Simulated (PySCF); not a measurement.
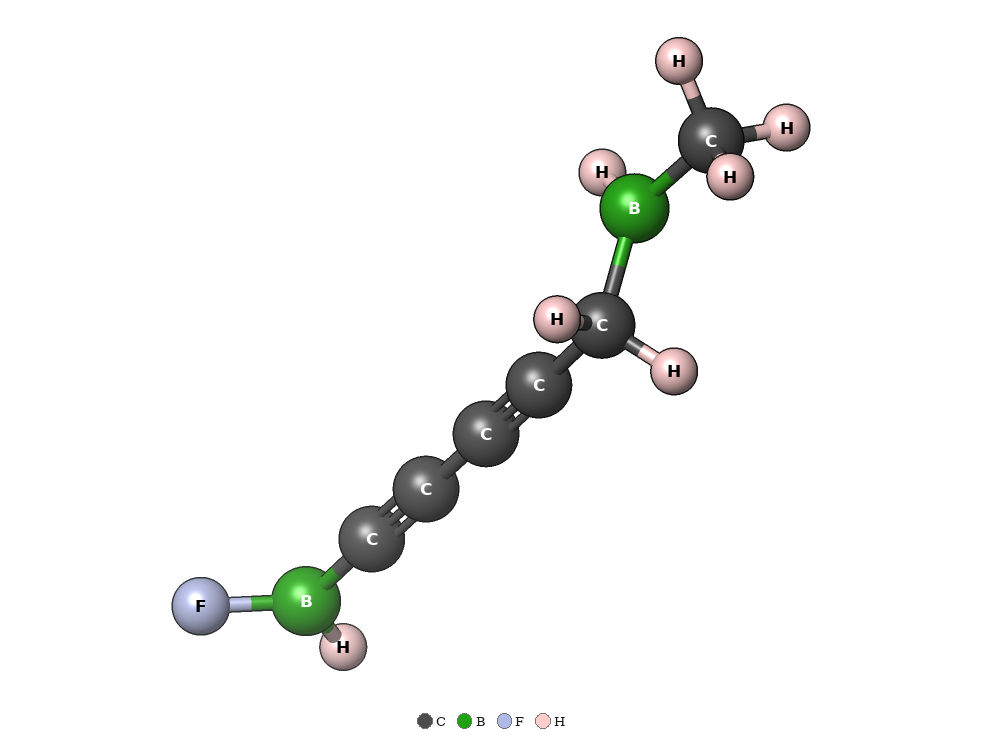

A ball-and-stick model of a molecule. Multiple sticks mark multiple bonds (one Kekulé form).

Computed geometry: GFN2-xTB optimisation. No frequency run is at hand to confirm it as a minimum.

> What is the molecular formula?

C₆H₇B₂F, 16 atoms: 6 carbon, 7 hydrogen, 2 boron and 1 fluorine.

> Describe its rings.

It has no ring.

> Count the bonded pairs by element.

5 C–H, 4 C–C, 3 C–B, 2 B–H, 1 B–F.

Run time: the TDDFT CAM-B3LYP/def2-SVPD run behind this (16 atoms in its input) took 1.7 min of wall time on one thread of AMD EPYC, with a peak memory of 1.1 GiB. The host was shared, so the time is rough.
